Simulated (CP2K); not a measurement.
# C2H5FO (methoxymethyl fluoride): a chain of runs

Wanted: a structure relaxation (GFN2-xTB), then molecular dynamics (GFN2-xTB) of C2H5FO (methoxymethyl fluoride). 

Program for the calculation: CP2K 2026.2.

3 further runs of the same task are left out: 3 set aside as unsound or not needed.

**1. The system as given**

C2H5FO has 9 atoms, charge 0, and is taken as a singlet. As SMILES, `COCF`. The coordinates come from a GFN2-xTB relaxation. This is one conformer, not always the lowest. The run starts from this shape.

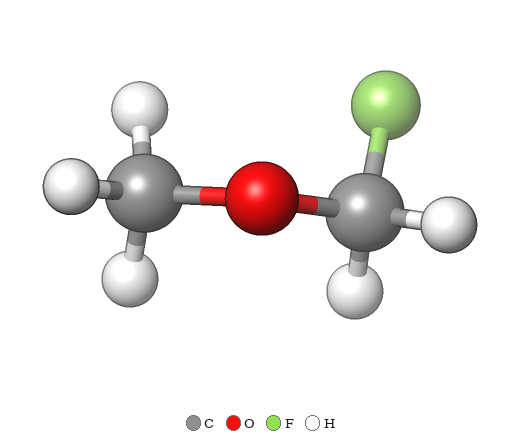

The structure, seen from a chosen angle (carbon grey, oxygen red, fluorine green, hydrogen white).

**2. A geometry optimisation at GFN2-xTB (run 1)**

Input file molecule.xyz:

```xyz
9

C     -0.649680     0.780540    -0.606560
O     -0.082780     0.478260     0.657870
C      0.568340    -0.717000     0.708480
F      1.718480    -0.701470    -0.054380
H     -1.356390     0.000250    -0.909580
H     -1.170980     1.726740    -0.486330
H      0.126930     0.881510    -1.369530
H     -0.031120    -1.557220     0.315870
H      0.877210    -0.891610     1.744160
```

Input file run.inp:

```
&GLOBAL
  PROJECT_NAME run
  RUN_TYPE GEO_OPT
  PRINT_LEVEL LOW
&END GLOBAL

&FORCE_EVAL
  METHOD QS
  &DFT
    CHARGE 0
    MULTIPLICITY 1
    &QS
      METHOD XTB
      EPS_DEFAULT 1.0E-10
      &XTB
        GFN_TYPE TBLITE
        &TBLITE
          METHOD GFN2
        &END TBLITE
        CHECK_ATOMIC_CHARGES F
      &END XTB
    &END QS
    &POISSON
      PERIODIC NONE
      POISSON_SOLVER ANALYTIC
    &END POISSON
    &SCF
      SCF_GUESS ATOMIC
      EPS_SCF 1.0E-07
      MAX_SCF 150
      ADDED_MOS 8
      &DIAGONALIZATION
        ALGORITHM STANDARD
      &END DIAGONALIZATION
      &MIXING
        METHOD DIRECT_P_MIXING
        ALPHA 0.4
      &END MIXING
    &END SCF
    &PRINT
      &MOMENTS
        PERIODIC F
        REFERENCE COM
        MAX_MOMENT 1
      &END MOMENTS
      &MULLIKEN OFF
      &END MULLIKEN
      &HIRSHFELD OFF
      &END HIRSHFELD
    &END PRINT
  &END DFT
  &SUBSYS
    &CELL
      ABC [angstrom] 15.1 15.3 15.1
      PERIODIC NONE
    &END CELL
    &TOPOLOGY
      COORD_FILE_NAME molecule.xyz
      COORD_FILE_FORMAT XYZ
      &CENTER_COORDINATES
      &END CENTER_COORDINATES
    &END TOPOLOGY
  &END SUBSYS
&END FORCE_EVAL

&MOTION
  &GEO_OPT
    OPTIMIZER LBFGS
    MAX_ITER 100
    MAX_FORCE 4.5E-04
    RMS_FORCE 3.0E-04
  &END GEO_OPT
  &PRINT
    &TRAJECTORY
      &EACH
        GEO_OPT 1
      &END EACH
    &END TRAJECTORY
    &FORCES ON
      &EACH
        GEO_OPT 1
      &END EACH
    &END FORCES
    &RESTART OFF
    &END RESTART
    &RESTART_HISTORY OFF
    &END RESTART_HISTORY
  &END PRINT
&END MOTION
```

The run is started by

```console
OMP_NUM_THREADS=1 cp2k.psmp -i run.inp -o run.out
```

The program printed:

```text
CP2K| version string:                                       CP2K version 2026.2
[...]
 GLOBAL| Method name                                                        CP2K
[...]
 GLOBAL| Run type                                                        GEO_OPT
[...]
                             - Atoms:                                          9
[...]
                             - Spherical basis functions:                     21
[...]
 Number of electrons:                                                         26
[...]
  *** SCF run converged in    13 steps ***
[...]
 ENERGY| Total FORCE_EVAL ( QS ) energy [hartree]            -15.620501114536188
[...]
 OPT| Step number                                                              1
[...]
 OPT| Total energy [hartree]                                      -15.6205012354
[...]
 ***                    GEOMETRY OPTIMIZATION COMPLETED                      ***
[...]
  *** SCF run converged in     1 steps ***
[...]
  Fermi energy:                                                -0.00856070247353
[...]
 TB_DIPOLE| Moment [Debye]         -1.79306913      -0.27324138      -0.17551873
 TB_DIPOLE| Derivative [a.u.]       0.00000000       0.00000000       0.00000000
 ENERGY| Total FORCE_EVAL ( QS ) energy [hartree]            -15.620501235365897
[...]
```

It took 0.34 s on 1 thread of Arm Neoverse V1, shared host.

**3. Molecular dynamics at GFN2-xTB (NVE dynamics) (run 2)**

Input file cp2k_ase.py:

```python
import numpy as np
from ase import Atoms
from ase.calculators.cp2k import CP2K
from ase import units
from ase.md.verlet import VelocityVerlet
from ase.md.velocitydistribution import MaxwellBoltzmannDistribution, Stationary, ZeroRotation

atoms = Atoms(['C', 'O', 'C', 'F', 'H', 'H', 'H', 'H', 'H'],
              positions=[(6.719360, 8.345866, 6.755978),
                         (7.286154, 8.043436, 8.020698),
                         (7.937333, 6.848366, 8.071051),
                         (9.087473, 6.863790, 7.308272),
                         (6.012492, 7.565547, 6.453129),
                         (6.197974, 9.291913, 6.876349),
                         (7.495854, 8.446699, 5.993173),
                         (7.337816, 6.007951, 7.678561),
                         (8.246150, 6.673591, 9.106955)])
atoms.set_cell([15.1, 15.3, 15.1])
atoms.center()
cp2k_input = """
&FORCE_EVAL
    METHOD Quickstep
    &DFT
        &QS
            METHOD XTB
            EPS_DEFAULT 1.0E-10
            &XTB
                GFN_TYPE TBLITE
                &TBLITE
                    METHOD GFN2
                &END TBLITE
                CHECK_ATOMIC_CHARGES F
            &END XTB
        &END QS
        &POISSON
            PERIODIC NONE
            POISSON_SOLVER ANALYTIC
        &END POISSON
        &SCF
            SCF_GUESS ATOMIC
            EPS_SCF 1.0E-07
            MAX_SCF 150
            ADDED_MOS 8
            &DIAGONALIZATION
                ALGORITHM STANDARD
            &END DIAGONALIZATION
            &MIXING
                METHOD DIRECT_P_MIXING
                ALPHA 0.4
            &END MIXING
        &END SCF
        &PRINT
            &MOMENTS
                PERIODIC F
                REFERENCE COM
                MAX_MOMENT 1
            &END MOMENTS
            &MULLIKEN OFF
            &END MULLIKEN
            &HIRSHFELD OFF
            &END HIRSHFELD
        &END PRINT
    &END DFT
    &SUBSYS
    &END SUBSYS
&END FORCE_EVAL
"""
calculator = CP2K(command="cp2k.psmp -s", label="molecule", inp=cp2k_input, basis_set=None, basis_set_file=None, potential_file=None, pseudo_potential=None, xc=None, cutoff=None, max_scf=None, charge=None, uks=False,
            force_eval_method=None, print_level="LOW", poisson_solver=None, stress_tensor=False)
atoms.calc = calculator
MaxwellBoltzmannDistribution(atoms, temperature_K=500, rng=np.random.default_rng(2855))
Stationary(atoms)
ZeroRotation(atoms)
dyn = VelocityVerlet(atoms, timestep=1 * units.fs, trajectory="md.traj")
def report():
    print(f"{dyn.nsteps:4d} {atoms.get_potential_energy():16.6f} {atoms.get_kinetic_energy():10.6f} {atoms.get_temperature():8.1f}")
dyn.attach(report)
print("step   Epot/eV   Ekin/eV   T/K")
dyn.run(80)
```

The run is started by

```console
OMP_NUM_THREADS=1 python cp2k_ase.py
```

The program printed:

```text
cp2k_ase.py:71: DeprecationWarning: Use thermalize_momenta
  MaxwellBoltzmannDistribution(atoms, temperature_K=500, rng=np.random.default_rng(2855))
step   Epot/eV   Ekin/eV   T/K
   0      -425.055455   0.633568    544.6
   1      -424.995045   0.577035    496.0
   2      -424.863526   0.451444    388.1
   3      -424.748417   0.338861    291.3
   4      -424.689750   0.278687    239.6
   5      -424.667283   0.253925    218.3
   6      -424.644700   0.229820    197.6
   7      -424.600567   0.186698    160.5
   8      -424.557654   0.148761    127.9
   9      -424.589910   0.182747    157.1
  10      -424.718144   0.304400    261.7
  11      -424.848488   0.429254    369.0
  12      -424.894541   0.475692    408.9
  13      -424.856374   0.441570    379.6
  14      -424.793333   0.382446    328.7
  15      -424.763173   0.352378    302.9
  16      -424.768395   0.354539    304.8
  17      -424.763905   0.347026    298.3
  18      -424.705409   0.288342    247.9
  19      -424.598113   0.186528    160.3
  20      -424.528680   0.122808    105.6
  21      -424.575645   0.165434    142.2
  22      -424.679720   0.262884    226.0
  23      -424.740702   0.323140    277.8
  24      -424.739547   0.325196    279.5
  25      -424.722476   0.311844    268.1
  26      -424.744611   0.334520    287.6
  27      -424.813668   0.400097    343.9
  28      -424.878303   0.460542    395.9
  29      -424.876237   0.457184    393.0
  30      -424.793972   0.379559    326.3
  31      -424.705751   0.297766    256.0
  32      -424.701762   0.291571    250.6
  33      -424.753483   0.337543    290.2
  34      -424.775064   0.357913    307.7
  35      -424.739622   0.324495    278.9
  36      -424.675249   0.263364    226.4
  37      -424.632167   0.222911    191.6
  38      -424.648834   0.238636    205.1
  39      -424.710408   0.295933    254.4
  40      -424.753829   0.335690    288.6
  41      -424.727697   0.310710    267.1
  42      -424.656756   0.246498    211.9
  43      -424.639535   0.231822    199.3
  44      -424.710967   0.297246    255.5
  45      -424.787397   0.369634    317.7
  46      -424.801914   0.384947    330.9
  47      -424.759753   0.345486    297.0
  48      -424.702035   0.290864    250.0
  49      -424.675750   0.265837    228.5
  50      -424.697346   0.284529    244.6
  51      -424.723877   0.306591    263.5
  52      -424.693811   0.276576    237.7
  53      -424.616062   0.205656    176.8
  54      -424.590147   0.183102    157.4
  55      -424.662617   0.249922    214.8
  56      -424.756018   0.339400    291.7
  57      -424.804345   0.388212    333.7
  58      -424.806375   0.391788    336.8
  59      -424.785381   0.372588    320.3
  60      -424.771032   0.359945    309.4
  61      -424.787610   0.375497    322.8
  62      -424.817952   0.401691    345.3
  63      -424.803636   0.385263    331.2
  64      -424.719550   0.305395    262.5
  65      -424.630708   0.222379    191.2
  66      -424.618967   0.209022    179.7
  67      -424.664482   0.249888    214.8
  68      -424.698556   0.282965    243.2
  69      -424.698850   0.284401    244.5
  70      -424.679692   0.266542    229.1
  71      -424.663398   0.251890    216.5
  72      -424.676440   0.265750    228.4
  73      -424.727918   0.314084    270.0
  74      -424.771186   0.352632    303.1
  75      -424.743908   0.326757    280.9
  76      -424.672291   0.262039    225.2
  77      -424.651412   0.241385    207.5
  78      -424.686862   0.271926    233.7
  79      -424.709269   0.293606    252.4
  80      -424.699044   0.285302    245.2
```

molecule.out:

```text
CP2K| version string:                                       CP2K version 2026.2
 CP2K| Input file name                                              molecule.inp

 GLOBAL| Basis set file name                                           BASIS_SET
 GLOBAL| Potential file name                                           POTENTIAL
 GLOBAL| Coordinate file name                                      __STD_INPUT__
 GLOBAL| Method name                                                        CP2K
 GLOBAL| Project name                                                   molecule
 GLOBAL| Run type                                                   ENERGY_FORCE
 GLOBAL| FFT library                                                       FFTW3
 GLOBAL| Diagonalization library                                       ScaLAPACK
 GLOBAL| Global print level                                                  LOW
 GLOBAL| Total number of message passing processes                             1
 GLOBAL| Number of threads for this process                                    1
 GLOBAL| CPU model name                                                  UNKNOWN

 GENERATE|  Preliminary Number of Bonds generated:                             0
 GENERATE|  Achieved consistency in connectivity generation.

[... 3 lines left out ...]
 *** WARNING in qs_kind_types.F:2330 :: Information provided in the input ***
[... 93 lines left out ...]
  Total energy (extrapolated to T->0):                        -15.62050123544333
[... 41 lines left out ...]
  Electronic entropic energy:                                  -0.00000000000000
[... 41 lines left out ...]
  Electrostatic energy:                                         0.02780943408576
[... 41 lines left out ...]
  *** SCF run converged in    10 steps ***
[... 16 lines left out ...]
 TB_DIPOLE| Moment [Debye]         -1.68734639      -0.49933339       0.07875873
[... 42 lines left out ...]
 TB_DIPOLE| Dipole type                                             non-periodic
[... 40 lines left out ...]
  Fermi energy:                                                -0.03138691920535
[... 42 lines left out ...]
  Self-consistent dispersion energy:                           -0.00310636486851
[... 43 lines left out ...]
  Core Hamiltonian energy:                                    -15.73204000980492
[... 15 lines left out ...]
 TB_DIPOLE| Derivative [a.u.]       0.00000000       0.00000000       0.00000000
[... 14 lines left out ...]
  Step     Update method      Time    Convergence         Total energy    Change
  ------------------------------------------------------------------------------
     1 TBLite/Diag 0.40E+00    0.0     0.02009736       -15.6022046304 -1.56E+01
     2 TBLite/Diag 0.40E+00    0.0     0.00134987       -15.6022069507 -2.32E-06
     3 TBLite/Diag 0.40E+00    0.0     0.00075624       -15.6022073647 -4.14E-07
     4 TBLite/Diag 0.40E+00    0.0     0.00008682       -15.6022073906 -2.60E-08
     5 TBLite/Diag 0.40E+00    0.0     0.00009631       -15.6022073951 -4.46E-09
     6 TBLite/Diag 0.40E+00    0.0     0.00001749       -15.6022073956 -5.10E-10
     7 TBLite/Diag 0.40E+00    0.0     0.00000362       -15.6022073956 -4.28E-11
     8 TBLite/Diag 0.40E+00    0.0     0.00000179       -15.6022073957 -4.24E-12
     9 TBLite/Diag 0.40E+00    0.0     0.00000023       -15.6022073957 -1.23E-13
    10 TBLite/Diag 0.40E+00    0.0     0.00000005       -15.6022073957 -5.33E-15

  *** SCF run converged in    10 steps ***

  Core Hamiltonian energy:                                    -15.73535833802027
  Repulsive potential energy:                                   0.10950146244103
  Electrostatic energy:                                         0.02675984196734
  Self-consistent dispersion energy:                           -0.00311092414186
  Non-self consistent dispersion energy:                        0.00000056210133
  Correction for halogen bonding:                               0.00000000000000
  Electronic entropic energy:                                  -0.00000000000000
  Fermi energy:                                                -0.05052925706708

  Total energy:                                               -15.60220739565243
  Total energy (extrapolated to T->0):                        -15.60220739565243

 TB_DIPOLE| Dipole type
```

Run time: 3.3 s. Hardware: 1 thread of Arm Neoverse V1, shared host.

Step by step:

```csv
step,potential energy change (eV),largest force (eV/Å),temperature (K)
0,0.0000,0.0047,545
4,0.3657,2.8939,240
8,0.4978,3.6029,128
12,0.1609,1.7957,409
16,0.2871,2.2319,305
20,0.5268,3.8116,106
24,0.3159,3.2001,280
28,0.1772,1.5352,396
32,0.3537,2.5911,251
36,0.3802,3.1692,226
40,0.3016,2.8267,289
44,0.3445,2.2184,256
48,0.3534,2.8654,250
52,0.3616,3.4700,238
56,0.2994,2.4190,292
60,0.2844,2.5432,309
64,0.3359,3.7016,263
68,0.3569,3.4244,243
72,0.3790,1.8772,228
76,0.3832,3.6187,225
80,0.3564,3.6815,245
```

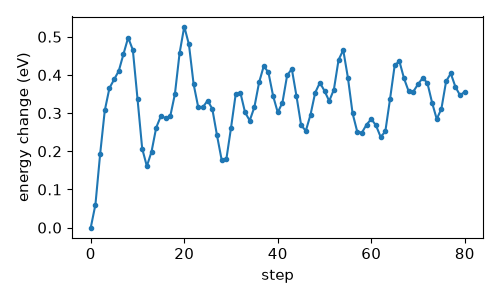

Energy along the run.

**4. Summary of results**

| quantity | value |
| --- | --- |
| run 1, GFN2-xTB: total energy at the end | -15.62050 Eh |
| run 1, GFN2-xTB: dipole moment (from atomic charges alone) | 1.82 D |
| run 2, GFN2-xTB: potential energy of the last frame | -15.60740 Eh |

In words: The dipole (run 1, GFN2-xTB) comes from point charges on the atoms alone, without atomic dipoles, so it is partial. The optimisation (run 1, GFN2-xTB) took 1 steps and changed the energy by -0.000 eV. The run spans only 80 fs, so it is not equilibrated: the temperature averages 258 K over its second half, against 545 K at the start, as kinetic energy flows into the vibrations of a start near a minimum.
